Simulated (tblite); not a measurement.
# C2H11ClGeS2Si2: the cost of one run

Programs: PySCF 2.14.0 with density-fitted response routines of our own, and tblite 0.8.0. All values are computed, except where a source is named. Atoms count from 0 throughout.

### Step 1. The molecule as given

19 atoms, charge 0, multiplicity 1; geometry from: UFF geometry.

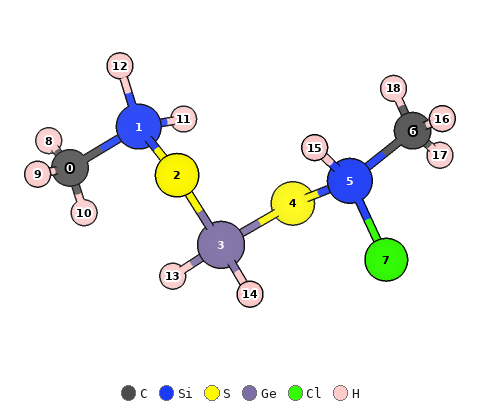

The starting geometry (carbon dark grey, silicon blue, sulfur yellow, germanium purple, chlorine green, hydrogen pink), atoms numbered.

### Step 2. GFN2-xTB relaxation, conformer 1

Job settings and geometry (Å):

```
{"job": {"xc": "GFN2-xTB", "basis": "xTB", "kind": "relax"}, "charge": 0, "multiplicity": 1}
C      3.784100     0.264400    -0.185600
Si     2.135700     1.148100     0.020800
S      0.895100     0.796700    -1.678200
Ge     0.335500    -1.255000    -1.059600
S     -0.845900    -1.227600     0.842000
Si    -2.518200    -0.225900    -0.081500
C     -3.706400     0.309600     1.249000
Cl    -3.485300    -1.522100    -1.392000
H      4.444300     0.510400     0.670300
H      4.246400     0.599100    -1.125700
H      3.610200    -0.830500    -0.220000
H      1.480500     0.684500     1.265700
H      2.391100     2.588200     0.154200
H      1.616200    -2.116200    -0.843800
H     -0.503300    -1.919800    -2.171000
H     -2.059400     0.968700    -0.794300
H     -4.570900     0.826500     0.791700
H     -4.064200    -0.591100     1.807900
H     -3.195300     1.001200     1.958600
```

Command:

```console
OMP_NUM_THREADS=1 python ens_run.py task.json out
```

This one command runs the whole study; its stages follow in the order run.

**Question.** How long does this first job take on 1 thread of Arm Neoverse N1, shared host?

About 7 s.
